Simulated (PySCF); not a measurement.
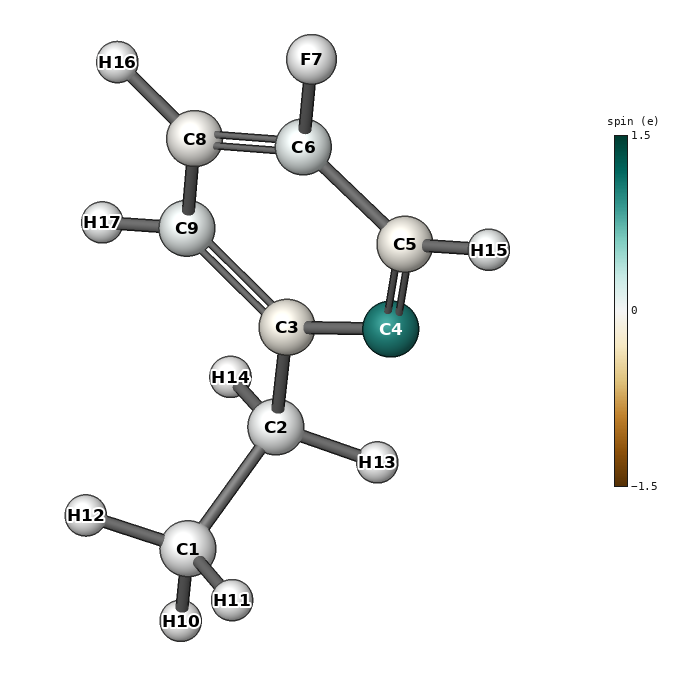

Atoms are coloured by their Mulliken spin populations. State: neutral, doublet. Computed geometry: GFN2-xTB optimisation. No frequency run is at hand to confirm it as a minimum. Properties computed with UKS B3LYP, pcH-1 on C F H, non-relativistic (PySCF 2.14.0).

Give the Mulliken spin populations atom by atom.

```csv
atom,value (e)
C1,0.00
C2,0.02
C3,−0.08
C4,1.01
C5,−0.07
C6,0.06
F7,0.01
C8,−0.04
C9,0.06
H10,0.00
H11,0.00
H12,0.00
H13,0.00
H14,0.00
H15,0.02
H16,0.00
H17,0.01
```

Mulliken values depend strongly on the basis set.

Cost: the PySCF run behind this (17 atoms in its input) took 86 s of wall time on one thread (processor not recorded).
